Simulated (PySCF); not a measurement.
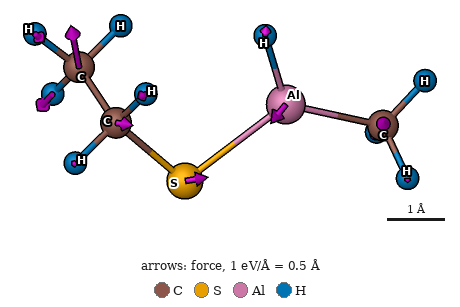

Starting geometry of C3H9AlS with the computed forces as purple arrows. The picture is a ball-and-stick view, seen at a tilt.

The start comes from GFN2-xTB. Its atoms were then displaced at random by about 0.01 Å.

All numbers below come from PBE0-D3(BJ)/def2-SVP geometry optimisation, gas phase (PySCF 2.14.0, density-fitted response routines). 

**Is this structure relaxed? If not, where do the atoms go?**

It isn't relaxed: the largest force vector, on a C atom, is 2.07 eV/Å. The final displacements have little in common with the starting forces (cosine between the two patterns 0.15). After 4 geometry steps the energy has fallen by 10.9 kJ/mol. An H atom moves most after the best rigid fit: 0.25 Å. By element the largest moves are H 0.25 Å, S 0.16 Å, Al 0.10 Å, C 0.09 Å. Near-neighbour distances that change, for instance: Al–S 2.241 → 2.184 Å, C–H 1.064 → 1.100 Å, Al–H 1.562 → 1.592 Å, C–H 1.124 → 1.102 Å. Among the angles between lasting bonds that change: S–Al–H 109.9° → 116.1°, S–Al–C 122.5° → 118.3°, C–S–Al 98.0° → 101.9°. Cost: 30 s on 1 thread of Arm Neoverse V1, on a shared host.
